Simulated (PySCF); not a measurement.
# How the numerical set-up moves the result for AlSe⁻, part 2 of 2

PySCF 2.14.0; each run moves one setting of the base script, with the edits that it forces. The steps go on from the part before.

## (5) Spin-free X2C on

Run 3 changes spin-free X2C: off → on.

input.py

```python
from pyscf import gto, scf

mol = gto.M(
    atom='Al 0 0 0; Se 0 0 2.772',
    basis='minao',
    charge=-1,
    spin=0,
    verbose=4,
)
mf = scf.RHF(mol)
mf = mf.sfx2c1e()
mf.kernel()
mf.analyze()
print('orbital energies (hartree):', mf.mo_energy[..., max(0, mol.nelec[1]-3):mol.nelec[0]+3].round(4))
```

Run with:

```console
OMP_NUM_THREADS=1 python input.py
```

What it wrote:

```text
[... 14 set-up lines left out, the same as in an earlier log ...]
number of shells = 5
number of NR pGTOs = 141
number of NR cGTOs = 27
basis = minao
[... 2 set-up lines left out, the same as in an earlier log ...]
******** <class 'pyscf.x2c.sfx2c1e.sfX2C1eRHF'> ********
method = sfX2C1eRHF
[... 13 set-up lines left out, the same as in an earlier log ...]
******** <class 'pyscf.x2c.sfx2c1e.SpinFreeX2CHelper'> ********
approx = 1e
xuncontract = 1
[... 2 set-up lines left out, the same as in an earlier log ...]
init E= -2662.89645640978
  HOMO = -0.244760851210669  LUMO = 0.00648672052406324  gap/eV = 6.83679
cycle= 1 E= -2663.95987077264  delta_E= -1.06  |g|= 0.307  |ddm|= 1.48
  HOMO = 0.0649548430939863  LUMO = 0.194654887507155  gap/eV = 3.52932
cycle= 2 E= -2663.81497633876  delta_E= 0.145  |g|= 0.685  |ddm|= 2.57
  HOMO = -0.0138100966186285  LUMO = 0.204378335998844  gap/eV = 5.93721
cycle= 3 E= -2664.0988932458  delta_E= -0.284  |g|= 0.0405  |ddm|= 1.29
  HOMO = -0.072664945015034  LUMO = 0.223683562593494  gap/eV = 8.06405
cycle= 4 E= -2664.1013750223  delta_E= -0.00248  |g|= 0.0156  |ddm|= 0.197
  HOMO = -0.0715741843853922  LUMO = 0.222280535978688  gap/eV = 7.99619
cycle= 5 E= -2664.1014990118  delta_E= -0.000124  |g|= 0.0139  |ddm|= 0.0179
  HOMO = -0.0652863632169924  LUMO = 0.218741059757167  gap/eV = 7.72878
cycle= 6 E= -2664.10203684531  delta_E= -0.000538  |g|= 0.00258  |ddm|= 0.134
  HOMO = -0.0637293412346487  LUMO = 0.217997814762668  gap/eV = 7.66619
cycle= 7 E= -2664.10206539045  delta_E= -2.85e-05  |g|= 0.000214  |ddm|= 0.0361
  HOMO = -0.0635666454578322  LUMO = 0.217897040650763  gap/eV = 7.65902
cycle= 8 E= -2664.10206559658  delta_E= -2.06e-07  |g|= 1.75e-05  |ddm|= 0.00336
  HOMO = -0.0635684003983406  LUMO = 0.21789833415491  gap/eV = 7.65910
cycle= 9 E= -2664.10206559687  delta_E= -2.86e-10  |g|= 8.71e-07  |ddm|= 7.08e-05
  HOMO = -0.0635688361233581  LUMO = 0.217898405532704  gap/eV = 7.65911
Extra cycle  E= -2664.10206559687  delta_E= 4.55e-13  |g|= 5.98e-07  |ddm|= 4.31e-06
converged SCF energy = -2664.10206559687
**** SCF Summaries ****
Total Energy =                       -2664.102065596865032
Nuclear Repulsion Energy =              84.378184425194817
One-electron Energy =                -3887.313027206490005
Two-electron Energy =                 1138.832777184430142
Two-electron Coulomb Energy =         1242.737588068740251
DFT Exchange-Correlation Energy =     -103.904810884310109
HOMO-LUMO gap [eV] =                     7.659113764687741
**** MO energy ****
MO #1   energy= -466.49313730508   occ= 2
MO #2   energy= -61.8690192434457  occ= 2
MO #3   energy= -58.4616458575873  occ= 2
MO #4   energy= -54.6258982398592  occ= 2
MO #5   energy= -54.6249699460251  occ= 2
MO #6   energy= -54.6249699460126  occ= 2
MO #7   energy= -8.79979248644194  occ= 2
MO #8   energy= -6.39186408099743  occ= 2
MO #9   energy= -6.38675238748219  occ= 2
MO #10  energy= -6.38675238747934  occ= 2
MO #11  energy= -4.74799009655356  occ= 2
MO #12  energy= -3.0410633454971   occ= 2
MO #13  energy= -3.04106334549531  occ= 2
MO #14  energy= -3.03858421588098  occ= 2
MO #15  energy= -2.26578620267956  occ= 2
MO #16  energy= -2.2637708139569   occ= 2
MO #17  energy= -2.26377081395014  occ= 2
MO #18  energy= -2.25810429272207  occ= 2
MO #19  energy= -2.25810429270954  occ= 2
MO #20  energy= -0.559028253019995 occ= 2
MO #21  energy= -0.228797466695789 occ= 2
MO #22  energy= -0.0646430269386011 occ= 2
MO #23  energy= -0.0646430269323387 occ= 2
MO #24  energy= -0.0635688361233581 occ= 2
MO #25  energy= 0.217898405532704  occ= 0
MO #26  energy= 0.217898405555657  occ= 0
MO #27  energy= 0.334254397513358  occ= 0
 ** Mulliken pop on meta-lowdin orthogonal AOs  **
 ** Mulliken pop  **
pop of  0 Al 1s           2.00000
pop of  0 Al 2s           1.99994
pop of  0 Al 3s           1.85411
pop of  0 Al 2px          2.00000
pop of  0 Al 2py          2.00000
pop of  0 Al 2pz          2.00000
pop of  0 Al 3px          0.24587
pop of  0 Al 3py          0.24587
pop of  0 Al 3pz          0.88430
pop of  1 Se 1s           2.00000
pop of  1 Se 2s           2.00000
pop of  1 Se 3s           1.99998
pop of  1 Se 4s           1.90017
pop of  1 Se 2px          2.00000
pop of  1 Se 2py          2.00000
pop of  1 Se 2pz          2.00000
pop of  1 Se 3px          2.00000
pop of  1 Se 3py          2.00000
pop of  1 Se 3pz          2.00000
pop of  1 Se 4px          1.75414
pop of  1 Se 4py          1.75414
pop of  1 Se 4pz          1.36150
pop of  1 Se 3dxy         2.00000
pop of  1 Se 3dyz         2.00000
pop of  1 Se 3dz^2        2.00000
pop of  1 Se 3dxz         2.00000
pop of  1 Se 3dx2-y2      2.00000
 ** Mulliken atomic charges  **
charge of    0Al =     -0.23007
charge of    1Se =     -0.76993
Dipole moment(X, Y, Z, Debye): -0.00000, -0.00000, -9.36094
orbital energies (hartree): [-0.0646 -0.0646 -0.0636  0.2179  0.2179  0.3343]
```

It took 1.5 s on 1 thread of Arm Neoverse V1, shared host.

This run: E(SCF) = -2664.102066 Eh, 9 cycles.

## (6) Cartesian functions on

Run 4 changes Cartesian functions: off → on.

input.py

```python
from pyscf import gto, scf

mol = gto.M(
    atom='Al 0 0 0; Se 0 0 2.772',
    basis='minao',
    charge=-1,
    spin=0,
    cart=True,
    verbose=4,
)
mf = scf.RHF(mol)
mf.kernel()
mf.analyze()
print('orbital energies (hartree):', mf.mo_energy[..., max(0, mol.nelec[1]-3):mol.nelec[0]+3].round(4))
```

Run with:

```console
OMP_NUM_THREADS=1 python input.py
```

What it wrote:

```text
[... 9 set-up lines left out, the same as in an earlier log ...]
[INPUT] Cartesian GTO integrals (6d 10f)
[... 6 set-up lines left out, the same as in an earlier log ...]
number of NR pGTOs = 149
number of NR cGTOs = 28
[... 19 set-up lines left out, the same as in an earlier log ...]
init E= -2640.61818498997
  HOMO = -0.235535025406493  LUMO = 0.00796332786695362  gap/eV = 6.62593
cycle= 1 E= -2641.66304078357  delta_E= -1.04  |g|= 0.366  |ddm|= 1.68
  HOMO = 0.0647546926359188  LUMO = 0.198743927214594  gap/eV = 3.64603
cycle= 2 E= -2641.51394042383  delta_E= 0.149  |g|= 0.734  |ddm|= 2.58
  HOMO = -0.0211352584748178  LUMO = 0.209045230271777  gap/eV = 6.26353
cycle= 3 E= -2641.79984123163  delta_E= -0.286  |g|= 0.0353  |ddm|= 1.36
  HOMO = -0.0623768140716234  LUMO = 0.221702336634171  gap/eV = 7.73019
cycle= 4 E= -2641.80143096737  delta_E= -0.00159  |g|= 0.0127  |ddm|= 0.156
  HOMO = -0.0645895050655194  LUMO = 0.22026878489758  gap/eV = 7.75139
cycle= 5 E= -2641.80186786264  delta_E= -0.000437  |g|= 0.00868  |ddm|= 0.0799
  HOMO = -0.0610792216439329  LUMO = 0.218760173068331  gap/eV = 7.61482
cycle= 6 E= -2641.80212953494  delta_E= -0.000262  |g|= 0.00268  |ddm|= 0.13
  HOMO = -0.0616045542566069  LUMO = 0.219847140992694  gap/eV = 7.65869
cycle= 7 E= -2641.80213349093  delta_E= -3.96e-06  |g|= 0.000106  |ddm|= 0.0119
  HOMO = -0.0616790286071984  LUMO = 0.219849657949623  gap/eV = 7.66079
cycle= 8 E= -2641.80213350741  delta_E= -1.65e-08  |g|= 4.4e-05  |ddm|= 0.000534
  HOMO = -0.0616550818425397  LUMO = 0.219838123750803  gap/eV = 7.65982
cycle= 9 E= -2641.80213350997  delta_E= -2.56e-09  |g|= 7.56e-07  |ddm|= 0.000354
  HOMO = -0.0616556926086733  LUMO = 0.219837977562705  gap/eV = 7.65983
cycle= 10 E= -2641.80213350997  delta_E= -4.55e-13  |g|= 5.61e-08  |ddm|= 2.44e-06
  HOMO = -0.0616557048607637  LUMO = 0.219837995364112  gap/eV = 7.65983
Extra cycle  E= -2641.80213350997  delta_E= -1.36e-12  |g|= 4.49e-08  |ddm|= 2.64e-07
converged SCF energy = -2641.80213350997
**** SCF Summaries ****
Total Energy =                       -2641.802133509968826
Nuclear Repulsion Energy =              84.378184425194817
One-electron Energy =                -3864.442340146340939
Two-electron Energy =                 1138.262022211177054
Two-electron Coulomb Energy =         1242.143893444311516
DFT Exchange-Correlation Energy =     -103.881871233134461
HOMO-LUMO gap [eV] =                     7.659833739017262
**** MO energy ****
MO #1   energy= -460.447430391226  occ= 2
MO #2   energy= -60.2577344880172  occ= 2
MO #3   energy= -58.3117047636919  occ= 2
MO #4   energy= -53.8573545725993  occ= 2
MO #5   energy= -53.8565116945393  occ= 2
MO #6   energy= -53.8565116945393  occ= 2
MO #7   energy= -8.53548469296442  occ= 2
MO #8   energy= -6.26937399493412  occ= 2
MO #9   energy= -6.26464552916709  occ= 2
MO #10  energy= -6.26464552916709  occ= 2
MO #11  energy= -4.72131682066574  occ= 2
MO #12  energy= -3.0303763961851   occ= 2
MO #13  energy= -3.0303763961851   occ= 2
MO #14  energy= -3.02794843778232  occ= 2
MO #15  energy= -2.25808179075339  occ= 2
MO #16  energy= -2.25607439814146  occ= 2
MO #17  energy= -2.25607439814145  occ= 2
MO #18  energy= -2.25041890433237  occ= 2
MO #19  energy= -2.25041890433236  occ= 2
MO #20  energy= -0.543149559209866 occ= 2
MO #21  energy= -0.225646377733733 occ= 2
MO #22  energy= -0.0631058704744003 occ= 2
MO #23  energy= -0.0631058704743899 occ= 2
MO #24  energy= -0.0616557048607637 occ= 2
MO #25  energy= 0.219837995364112  occ= 0
MO #26  energy= 0.219837995364182  occ= 0
MO #27  energy= 0.338689015093976  occ= 0
MO #28  energy= 6.4849436677185    occ= 0
 ** Mulliken pop on meta-lowdin orthogonal AOs  **
 ** Mulliken pop  **
pop of  0 Al 1s           2.00000
pop of  0 Al 2s           1.99995
pop of  0 Al 3s           1.85127
pop of  0 Al 2px          1.99999
pop of  0 Al 2py          1.99999
pop of  0 Al 2pz          2.00000
pop of  0 Al 3px          0.25288
pop of  0 Al 3py          0.25288
pop of  0 Al 3pz          0.87854
pop of  1 Se 1s           1.99952
pop of  1 Se 2s           1.92056
pop of  1 Se 3s           1.66863
pop of  1 Se 4s           0.70252
pop of  1 Se 2px          2.00000
pop of  1 Se 2py          2.00000
pop of  1 Se 2pz          2.00000
pop of  1 Se 3px          1.99999
pop of  1 Se 3py          1.99999
pop of  1 Se 3pz          1.99998
pop of  1 Se 4px          1.74713
pop of  1 Se 4py          1.74713
pop of  1 Se 4pz          1.35842
pop of  1 Se 3dxx         1.87345
pop of  1 Se 3dxy         2.00000
pop of  1 Se 3dxz         2.00000
pop of  1 Se 3dyy         1.87345
pop of  1 Se 3dyz         2.00000
pop of  1 Se 3dzz         1.87372
 ** Mulliken atomic charges  **
charge of    0Al =     -0.23551
charge of    1Se =     -0.76449

WARN: System has nonzero charge -1; the dipole moment is origin-dependent.
Location of origin: [0. 0. 0.]

Dipole moment(X, Y, Z, Debye): -0.00000, -0.00000, -9.09694
orbital energies (hartree): [-0.0631 -0.0631 -0.0617  0.2198  0.2198  0.3387]
```

Run time: 1.4 s. Hardware: 1 thread of Arm Neoverse V1, shared host.

Outcome: E(SCF) = -2641.802134 Eh (-0.0146 eV from the base), 10 cycles.

## (7) Comparison

This closing draws on all 2 parts.

| run | E(SCF) (hartree) | from base (eV) | cycles | gap (eV) | functions |
| --- | --- | --- | --- | --- | --- |
| base | -2641.801598 | 0 | 9 | 7.66 | 27 |
| lanl2dz (core potential on) | -10.964745 | not comparable | 9 | 7.35 | 16 |
| 6-31g* | -2641.477963 | +8.8066 | 10 | 7.40 | 50 |
| spin-free X2C on | -2664.102066 | -606.8266 | 9 | 7.66 | 27 |
| Cartesian functions on | -2641.802134 | -0.0146 | 10 | 7.66 | 28 |

Wall time on 1 thread of Arm Neoverse V1, shared host, start-up included: base 1.5 s; lanl2dz (core potential on) 0.71 s; 6-31g* 1.3 s; spin-free X2C on 1.5 s; Cartesian functions on 1.4 s.

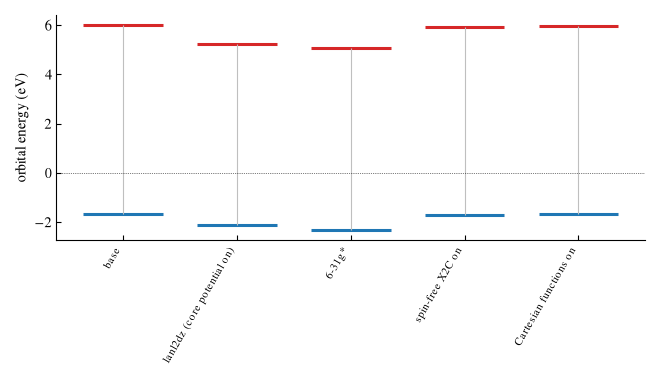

Frontier levels by run: filled blue, empty red.

What this shows: The largest comparable shift of the SCF energy, -606.827 eV, comes with the run “spin-free X2C on”. 6-31g* (50 functions) gives an energy 8.81 eV higher than minao (27); size alone doesn't order basis sets of different families. Scalar relativity lowers the total energy by 606.83 eV, nearly all of it in the inner shells; a basis contracted without relativity catches only part of it.
